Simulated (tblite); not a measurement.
# Geometry relaxation, with input and output: CH$_{9}$NSi$_{2}$ (part 1 of 2)

- system: CH$_{9}$NSi$_{2}$ (ctk1d2374)
- method: GFN2-xTB geometry optimisation, gas phase (tblite 0.8.0)

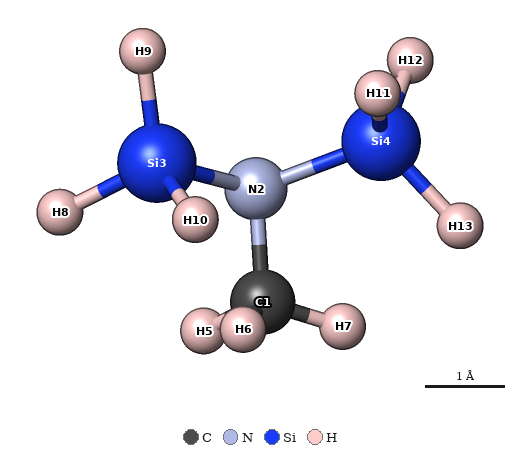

*The input geometry (ball-and-stick view, seen at a tilt; atoms are numbered from 1 in the order of the input).*

**Key numbers**

```json
{"quantity": "outcome", "value": "converged"}
{"quantity": "total energy", "value": "−357.9685 eV"}
{"quantity": "hardware", "value": "1 CPU thread, shared host"}
{"quantity": "peak memory", "value": "0.19 GiB"}
```

**Input file**
```
{"job": {"kind": "relax", "xc": "GFN2-xTB", "basis": "xTB"}, "charge": 0, "multiplicity": 1}
C     -0.196100     1.401500     0.040200
N      0.025600     0.114200    -0.591500
Si     1.583300    -0.463900     0.201100
Si    -1.358000    -0.911800    -0.157000
H      0.337200     2.154200    -0.558300
H      0.247400     1.366200     1.034700
H     -1.289000     1.625300     0.064500
H      2.602600     0.538500    -0.212700
H      1.949600    -1.805800    -0.239800
H      1.318500    -0.378000     1.652600
H     -0.940000    -1.997700     0.788300
H     -1.849700    -1.520900    -1.405000
H     -2.440300    -0.120800     0.468900
```

The first line tells a small driver script what to run in tblite; the rest is the geometry in Å.

Run as:
```bash
OMP_NUM_THREADS=1 python <driver script> task.json out
```

**What the program printed**
```
step      E/eV     max force
  0    -357.12979    2.275
  1    -357.26149    1.536
  2    -357.39152    0.891
  3    -357.43313    0.669
  4    -357.51071    0.638
  5    -357.54380    0.677
  6    -357.62025    0.839
  7    -357.66659    0.701
  8    -357.70150    0.457
  9    -357.72867    0.487
 10    -357.76256    0.472
 11    -357.80206    0.562
 12    -357.84173    0.486
 13    -357.86704    0.288
 14    -357.87895    0.333
 15    -357.88768    0.247
 16    -357.89512    0.226
 17    -357.89929    0.147
 18    -357.90219    0.144
 19    -357.90520    0.133
 20    -357.90810    0.147
 21    -357.91050    0.130
 22    -357.91243    0.138
 23    -357.91403    0.128
 24    -357.91516    0.080
 25    -357.91570    0.034
 26    -357.91591    0.036
 27    -357.91607    0.034
 28    -357.91623    0.039
 29    -357.91636    0.030
 30    -357.91647    0.036
 31    -357.91661    0.040
 32    -357.91683    0.055
 33    -357.91708    0.056
 34    -357.91725    0.033
 35    -357.91734    0.032
 36    -357.91742    0.038
 37    -357.91757    0.050
 38    -357.91780    0.059
 39    -357.91807    0.053
 40    -357.91833    0.038
 41    -357.91857    0.039
 42    -357.91888    0.048
 43    -357.91938    0.068
 44    -357.92007    0.071
 45    -357.92085    0.074
 46    -357.92171    0.109
 47    -357.92299    0.137
 48    -357.92490    0.147
 49    -357.92707    0.111
 50    -357.92852    0.083
 51    -357.92792    0.152
 52    -357.92952    0.061
 53    -357.92998    0.056
 54    -357.93252    0.054
 55    -357.93360    0.082
 56    -357.93482    0.104
 57    -357.93655    0.109
 58    -357.93904    0.130
 59    -357.94019    0.123
 60    -357.94187    0.081
 61    -357.94242    0.051
 62    -357.94308    0.070
 63    -357.94363    0.087
 64    -357.94475    0.101
 65    -357.94565    0.086
 66    -357.94643    0.066
 67    -357.94695    0.050
 68    -357.94740    0.051
 69    -357.94763    0.084
 70    -357.94821    0.070
 71    -357.94876    0.079
 72    -357.94974    0.070
 73    -357.95021    0.051
 74    -357.95057    0.056
 75    -357.95092    0.058
 76    -357.95126    0.052
 77    -357.95169    0.047
 78    -357.95217    0.039
 79    -357.95263    0.051
 80    -357.95299    0.074
 81    -357.95285    0.100
 82    -357.95375    0.054
 83    -357.95423    0.056
 84    -357.95551    0.043
 85    -357.95573    0.043
 86    -357.95591    0.031
 87    -357.95613    0.030
 88    -357.95639    0.032
 89    -357.95673    0.057
 90    -357.95727    0.088
 91    -357.95789    0.081
 92    -357.95845    0.069
 93    -357.95882    0.062
 94    -357.95901    0.059
 95    -357.95936    0.044
 96    -357.96005    0.048
 97    -357.96145    0.088
 98    -357.96353    0.095
 99    -357.96465    0.082
100    -357.96527    0.059
101    -357.96543    0.071
102    -357.96581    0.044
103    -357.96614    0.041
104    -357.96649    0.042
105    -357.96703    0.049
106    -357.96748    0.049
107    -357.96787    0.039
108    -357.96810    0.026
109    -357.96825    0.024
110    -357.96837    0.018
111    -357.96843    0.015
112    -357.96845    0.009
```

**Trajectory as extended XYZ (Å, eV, eV/Å), 17 of the 113 frames kept, from step=0 to step=112**
```
13
Properties=species:S:1:pos:R:3:forces:R:3 step=0 energy=-357.12979
C    -0.1961    1.4015    0.0402   -0.2540   0.6930  -0.6010
N     0.0256    0.1142   -0.5915    0.4010  -1.4360   1.7190
Si    1.5833   -0.4639    0.2011   -0.6090   0.4590  -1.0510
Si   -1.3580   -0.9118   -0.1570    0.3280  -0.6980  -0.3990
H     0.3372    2.1542   -0.5583   -0.2340   0.0600   0.2390
H     0.2474    1.3662    1.0347   -0.5150   0.7440   0.2000
H    -1.2890    1.6253    0.0645    1.0450   0.2610   0.0890
H     2.6026    0.5385   -0.2127   -0.3110  -0.3000   0.1490
H     1.9496   -1.8058   -0.2398   -0.1260   0.1040  -0.0040
H     1.3185   -0.3780    1.6526    0.2600  -0.1590  -0.1370
H    -0.9400   -1.9977    0.7883   -0.3160   0.3630  -0.2670
H    -1.8497   -1.5209   -1.4050    0.1240   0.1420   0.1550
H    -2.4403   -0.1208    0.4689    0.2060  -0.2330  -0.0920
13
Properties=species:S:1:pos:R:3:forces:R:3 step=7 energy=-357.66659
C    -0.1805    1.4601    0.0691   -0.2810   0.1010  -0.1250
N    -0.0016    0.0530   -0.2883    0.0660   0.1390   0.1000
Si    1.5935   -0.4831    0.1795   -0.1170   0.1190  -0.2500
Si   -1.3779   -1.0267   -0.1807    0.3850   0.1690   0.0740
H     0.3639    2.1316   -0.6126    0.0240  -0.3520   0.1880
H     0.1276    1.6760    1.1028    0.1260  -0.0820  -0.2330
H    -1.2306    1.7319    0.0104   -0.1220  -0.0040  -0.1230
H     2.5652    0.5300   -0.2418   -0.0330  -0.0830  -0.1180
H     1.8926   -1.8256   -0.3009   -0.0900   0.0560  -0.1130
H     1.4868   -0.4486    1.6195    0.3190  -0.1200   0.6130
H    -1.0238   -2.0686    0.7992   -0.1440  -0.0870  -0.2660
H    -1.8219   -1.5303   -1.4970    0.2460   0.0770   0.2230
H    -2.4023   -0.1988    0.4266   -0.3770   0.0670   0.0300
13
Properties=species:S:1:pos:R:3:forces:R:3 step=14 energy=-357.87895
C    -0.2275    1.5117    0.0786    0.0760   0.0290   0.0020
N    -0.0246    0.0730   -0.0145    0.0440   0.0260   0.0430
Si    1.6033   -0.4841    0.2624   -0.0750   0.0640  -0.0750
Si   -1.3723   -1.0115   -0.1223    0.0200   0.0020  -0.0080
H     0.4140    2.0181   -0.6446   -0.0600   0.0360  -0.1030
H     0.0544    1.8924    1.0636   -0.0150  -0.0790   0.0930
H    -1.2624    1.8119   -0.1020    0.1270  -0.2460  -0.0610
H     2.5205    0.4914   -0.3364   -0.0320   0.0240   0.0420
H     1.7738   -1.7740   -0.4014   -0.0760   0.0030   0.0550
H     1.8184   -0.5744    1.7125    0.0920  -0.0090  -0.0170
H    -1.1456   -2.1951    0.6928    0.1010  -0.0890   0.1570
H    -1.6467   -1.4868   -1.4756    0.0730   0.0750  -0.2220
H    -2.5141   -0.2716    0.3729   -0.2750   0.1640   0.0930
13
Properties=species:S:1:pos:R:3:forces:R:3 step=21 energy=-357.91050
C    -0.2222    1.5030    0.0786    0.0050  -0.0470   0.0160
N    -0.0292    0.0639    0.0211    0.0740   0.0290   0.0370
Si    1.6023   -0.4812    0.2661    0.0280  -0.0510   0.0840
Si   -1.3951   -1.0027   -0.1073    0.0870   0.0510  -0.0490
H     0.4072    2.0073   -0.6603   -0.0260  -0.0460   0.0200
H     0.0475    1.8947    1.0667   -0.0910  -0.0150  -0.0910
H    -1.2591    1.7531   -0.1334    0.0020   0.0430   0.0550
H     2.5053    0.5051   -0.3366   -0.0420  -0.0060   0.0070
H     1.7282   -1.7756   -0.3953   -0.0080  -0.0160   0.0240
H     1.8940   -0.5893    1.7100   -0.0040   0.0230  -0.1270
H    -1.1348   -2.1874    0.7063   -0.0140   0.0000   0.0550
H    -1.5876   -1.4257   -1.5009   -0.0160   0.0520  -0.0220
H    -2.5653   -0.2640    0.3708    0.0050  -0.0150  -0.0080
13
Properties=species:S:1:pos:R:3:forces:R:3 step=28 energy=-357.91623
C    -0.2273    1.4991    0.0807   -0.0050  -0.0070   0.0080
N    -0.0240    0.0632    0.0560    0.0100  -0.0180  -0.0010
Si    1.6079   -0.4901    0.2695    0.0030  -0.0030   0.0390
Si   -1.3855   -0.9986   -0.1091   -0.0150  -0.0040  -0.0120
H     0.4052    1.9872   -0.6639   -0.0080   0.0190   0.0000
H     0.0247    1.9136    1.0604    0.0010   0.0070   0.0050
H    -1.2636    1.7454   -0.1374   -0.0110   0.0000  -0.0030
H     2.4897    0.5072   -0.3414    0.0060  -0.0070  -0.0320
H     1.7106   -1.7871   -0.3911    0.0120  -0.0040   0.0150
H     1.9338   -0.5955    1.6996    0.0000   0.0020  -0.0160
H    -1.1430   -2.1803    0.7164   -0.0030  -0.0050  -0.0080
H    -1.5688   -1.3889   -1.5143    0.0010   0.0120   0.0090
H    -2.5686   -0.2742    0.3604    0.0100   0.0070  -0.0050
13
Properties=species:S:1:pos:R:3:forces:R:3 step=35 energy=-357.91734
C    -0.2316    1.4965    0.0841    0.0030   0.0040  -0.0010
N    -0.0201    0.0612    0.0594   -0.0050   0.0000   0.0080
Si    1.6122   -0.4902    0.2746   -0.0030  -0.0040  -0.0050
Si   -1.3835   -0.9976   -0.1120   -0.0100   0.0070  -0.0020
H     0.3940    1.9925   -0.6612    0.0140  -0.0050  -0.0070
H     0.0189    1.9146    1.0628   -0.0060  -0.0070   0.0060
H    -1.2698    1.7356   -0.1350   -0.0040  -0.0010   0.0140
H     2.4867    0.4946   -0.3667    0.0120   0.0030   0.0020
H     1.7205   -1.7946   -0.3701   -0.0070  -0.0160   0.0050
H     1.9433   -0.5919    1.7028    0.0060   0.0310  -0.0050
H    -1.1479   -2.1821    0.7117   -0.0030   0.0000  -0.0210
H    -1.5688   -1.3717   -1.5205    0.0040  -0.0090   0.0000
H    -2.5627   -0.2659    0.3559   -0.0010  -0.0030   0.0060
13
Properties=species:S:1:pos:R:3:forces:R:3 step=42 energy=-357.91888
C    -0.2353    1.4920    0.0920    0.0040  -0.0010   0.0110
N    -0.0178    0.0567    0.0702   -0.0180   0.0150  -0.0190
Si    1.6178   -0.4920    0.2751   -0.0120   0.0170  -0.0430
Si   -1.3876   -0.9906   -0.1220    0.0160  -0.0140   0.0280
H     0.3857    1.9916   -0.6563   -0.0100  -0.0200   0.0260
H     0.0111    1.9110    1.0714    0.0320  -0.0030  -0.0030
H    -1.2772    1.7239   -0.1201    0.0270   0.0070  -0.0130
H     2.4921    0.4725   -0.4017   -0.0190  -0.0180   0.0020
H     1.7225   -1.8182   -0.3281   -0.0250   0.0240   0.0140
H     1.9655   -0.5446    1.6997    0.0120   0.0210   0.0370
H    -1.1587   -2.1900    0.6793   -0.0010  -0.0130   0.0110
H    -1.5659   -1.3562   -1.5318   -0.0180   0.0100  -0.0370
H    -2.5610   -0.2551    0.3583    0.0120  -0.0260  -0.0140
13
Properties=species:S:1:pos:R:3:forces:R:3 step=49 energy=-357.92707
C    -0.2361    1.4664    0.1384   -0.0210   0.0230  -0.0240
N    -0.0221    0.0347    0.0825    0.0750  -0.0550   0.0110
Si    1.6250   -0.4744    0.2827    0.0480   0.0080   0.1000
Si   -1.3901   -1.0009   -0.1734   -0.0080   0.0020  -0.1080
H     0.3655    1.9814   -0.6115    0.0660   0.0100  -0.0490
H     0.0375    1.8651    1.1173    0.0150   0.0060   0.0470
H    -1.2783    1.7046   -0.0518   -0.0620   0.0380   0.0250
H     2.4922    0.3513   -0.5659   -0.0370   0.0050  -0.0440
H     1.6798   -1.8769   -0.1087   -0.0030  -0.0120   0.0270
H     2.0472   -0.2668    1.6809   -0.0520  -0.0310  -0.0790
H    -1.1982   -2.2527    0.5530    0.0480   0.0090   0.0010
H    -1.5952   -1.2704   -1.6083    0.0290   0.0160   0.0700
H    -2.5359   -0.2603    0.3509   -0.0970  -0.0170   0.0210
13
Properties=species:S:1:pos:R:3:forces:R:3 step=56 energy=-357.93482
C    -0.2302    1.4521    0.1689   -0.0160   0.0160  -0.0070
N    -0.0154    0.0191    0.1023   -0.0860   0.0370   0.0460
Si    1.6397   -0.4684    0.2961   -0.0980   0.0090  -0.0290
Si   -1.3909   -0.9914   -0.2107   -0.0120  -0.0020  -0.0160
H     0.3587    1.9663   -0.5946    0.0440   0.0330   0.0550
H     0.0555    1.8363    1.1527    0.0520   0.0290  -0.0700
H    -1.2755    1.7007    0.0013   -0.0250  -0.0200   0.0110
H     2.4517    0.2543   -0.6929    0.0100  -0.0260   0.0140
H     1.6515   -1.9057    0.0705    0.0470  -0.0410   0.0170
H     2.0926   -0.0998    1.6449    0.0020  -0.0130  -0.0240
H    -1.1955   -2.2728    0.4581    0.0530  -0.0180   0.0060
H    -1.5927   -1.1929   -1.6531    0.0200   0.0120  -0.0020
H    -2.5583   -0.2968    0.3423    0.0090  -0.0160  -0.0010
```

Cost: the GFN2-xTB geometry optimisation behind this (13 atoms in its input) took 0.42 s of wall time on one thread of Arm Neoverse V2. The machine was shared with other jobs.
